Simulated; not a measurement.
BH4OCl: several calculations on one system

### Relaxation

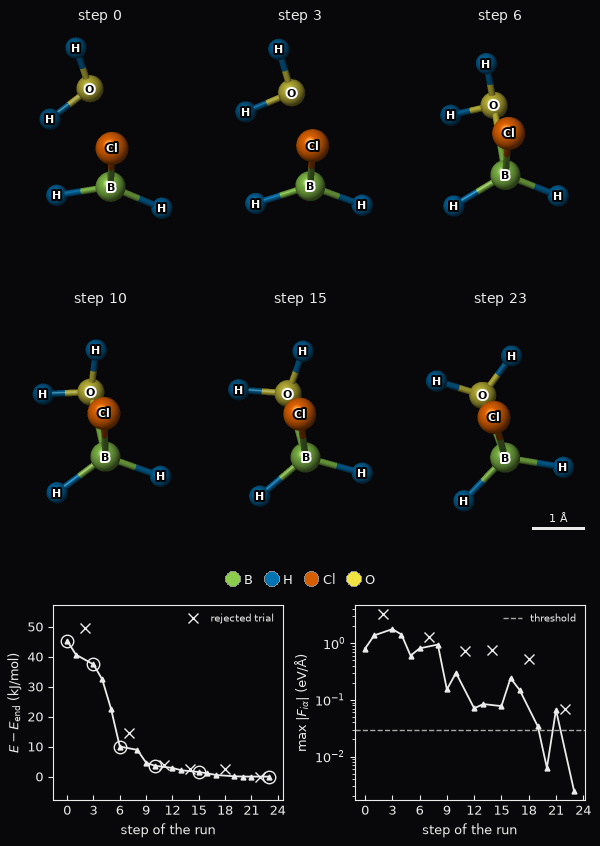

Frames of a relaxation of BH$_{4}$OCl, marked on the history of the run. The picture is a ball-and-stick view, seen from a free direction.

The run was meant to prepare an end point of a later path (reaction) calculation, from a guessed geometry; whether the relaxed structure still is that end point isn't judged here.

Theory: RKS B3LYP/def2-mTZVP. Set-up: no spin polarisation; force threshold 0.03 eV/Å; at most 50 steps.

### What happens along the run?

The atom that moves furthest after the best rigid fit is an H atom (0.85 Å). By element the largest moves are H 0.85 Å, O 0.57 Å, Cl 0.52 Å, B 0.43 Å. Some distances before and after: B–O 2.603 → 1.675 Å, B–Cl 1.762 → 1.867 Å, H–O 0.984 → 0.974 Å, B–H 1.181 → 1.189 Å. New bonds form, among them: B–O (2.60 → 1.67 Å). Bond angles that change, for instance: Cl–B–H 119.1° → 112.9°, H–B–Cl 118.3° → 112.9°, H–B–H 122.3° → 119.6°. After 17 accepted moves (23 points after the start) the energy has fallen by 45.3 kJ/mol. Largest force component: 0.81 eV/Å at the start, 0.0024 eV/Å at the end. The line search rejected the trial steps at points 2, 7, 11, 14, 18, 22 of the run, counted from 0. The forces were under the threshold at step 20 (counted from 0), but the run went on from there. From step 0 to 3: an H atom moves most (0.28 Å), energy −7.90 kJ/mol. From step 3 to 6: an H atom moves most (0.44 Å), energy −27.4 kJ/mol. From step 6 to 10: an H atom moves most (0.21 Å), energy −6.43 kJ/mol. From step 10 to 15: an H atom moves most (0.21 Å), energy −2.08 kJ/mol. From step 15 to 23: H atoms move most (0.32 Å), energy −1.54 kJ/mol.

### Relaxation

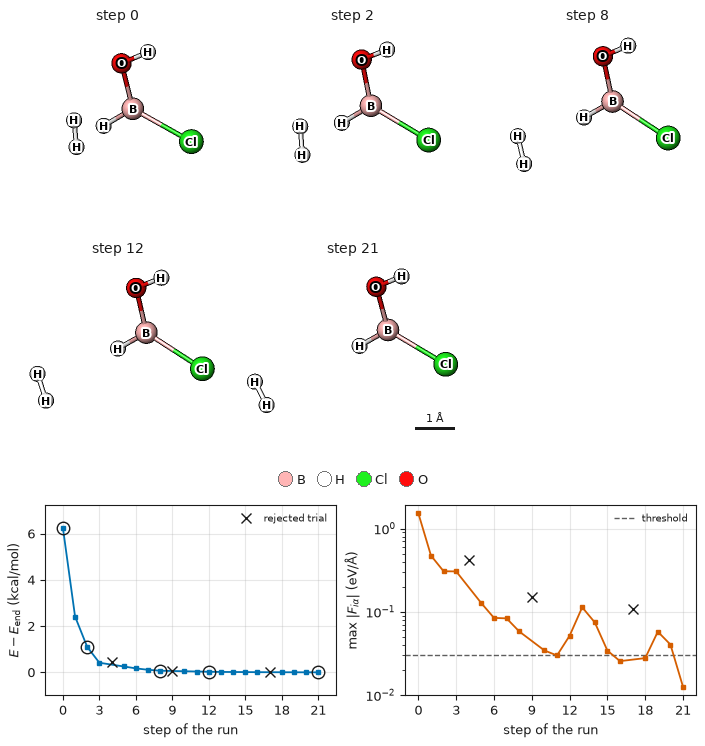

Frames of a relaxation of BH4OCl, marked on the history of the run. Style: ball-and-stick. Shown at a tilt.

The run was meant to prepare an end point of a later path (reaction) calculation, from a guessed geometry; whether the relaxed structure still is that end point isn't judged here.

Level of theory: RKS B3LYP/def2-mTZVP. Set-up: no spin polarisation; force threshold 0.03 eV/Å; at most 50 steps.

Q: What happens along the run?

A: An H atom moves most after the best rigid fit: 1.88 Å. By element the largest moves are H 1.88 Å, B 0.77 Å, Cl 0.72 Å, O 0.72 Å. Some distances before and after: H–H 0.706 → 0.742 Å, B–O 1.373 → 1.343 Å, B–Cl 1.781 → 1.786 Å. Over 18 accepted moves (21 points after the start) the energy falls by 6.25 kcal/mol. Largest force component: 1.5 eV/Å at the start, 0.013 eV/Å at the end. The line search rejected the trial steps at points 4, 9, 17 of the run, counted from 0. The forces were under the threshold at step 11 (counted from 0), but the run went on from there. From step 0 to 2: an H atom moves most (0.39 Å), energy −5.15 kcal/mol. From step 2 to 8: an H atom moves most (0.62 Å), energy −1.03 kcal/mol. From step 8 to 12: H atoms move most (0.34 Å), energy −0.05 kcal/mol. From step 12 to 21: H atoms move most (0.57 Å), energy −0.02 kcal/mol.

Limits of the set-up: the start holds two separate molecules, 2.2 Å apart at their closest, whose relative position is a soft coordinate and is computed without a dispersion correction.

### Path

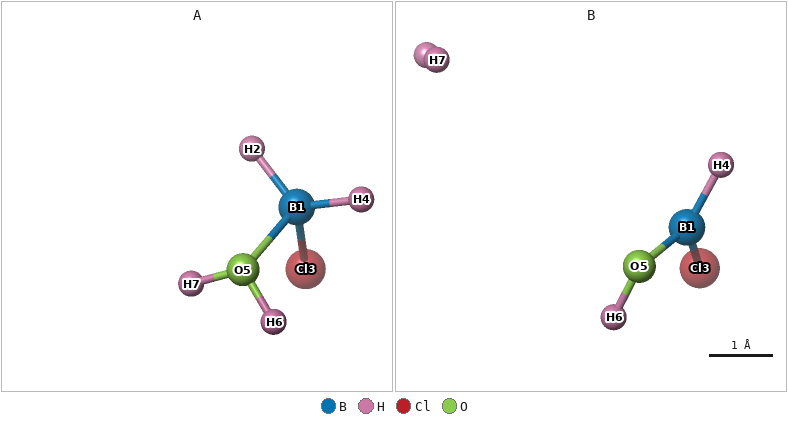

The two relaxed end points of a path for BH$_{4}$OCl. The picture is a ball-and-stick view, seen from a free direction.

The calculation used an electronic-structure code, RKS B3LYP/def2-mTZVP.

Settings: 9 movable images; climbing image; force threshold 0.03 eV/Å; iteration limit 60.

Start:
```xyz
7

B    -0.0097    0.0151    0.1690
H    -0.3974   -0.7606    0.9825
Cl    1.7108   -0.3727   -0.4438
H    -0.7414    0.3698   -0.6986
O     0.2066    1.4134    1.0650
H     0.6142    2.0756    0.4791
H     0.8768    1.2236    1.7452
```

End:
```xyz
7

B     0.2823    0.8440   -0.9473
H    -0.0833   -1.0785    3.7020
Cl    1.7470    0.0328   -1.5685
H    -0.7735    0.3567   -1.1562
O     0.3656    1.9883   -0.2493
H     1.2664    2.3220   -0.1219
H    -0.5446   -0.5011    3.6397
```

Predict the minimum-energy path and its barrier.

Answer. The highest point, image 3, lies 31.0 kcal/mol above the start and 50.1 kcal/mol above the end; the end is at −19.0 kcal/mol relative to the start. Breaking: B1–H2 (1.19 → 1.35 at the top → 5.04 Å), O5–H7 (0.97 → 1.28 at the top → 4.71 Å). Forming: H2–H7 (2.48 → 1.03 at the top → 0.74 Å). The band converged in 18 iterations, with a climbing image at the top. At the top, the vibrational analysis gives one imaginary mode (1539i cm⁻¹), as a transition state must have.

Energies of the converged images:

| image | path (Å) | E (kcal/mol) |
| --- | --- | --- |
| 0 | 0.00 | 0.0 |
| 1 | 0.63 | 0.5 |
| 2 | 1.25 | 6.6 |
| 3 | 1.88 | 31.0 |
| 4 | 2.55 | -2.1 |
| 5 | 3.22 | -15.9 |
| 6 | 3.88 | -18.6 |
| 7 | 4.55 | -19.0 |
| 8 | 5.22 | -19.0 |
| 9 | 5.89 | -19.0 |
| 10 | 6.55 | -19.0 |

The geometry at the top of the path:

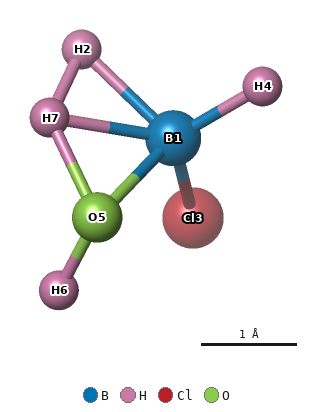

Cost: 5.1 min on 1 thread of Arm Neoverse V2, with other jobs on the host, peak memory 0.14 GiB.
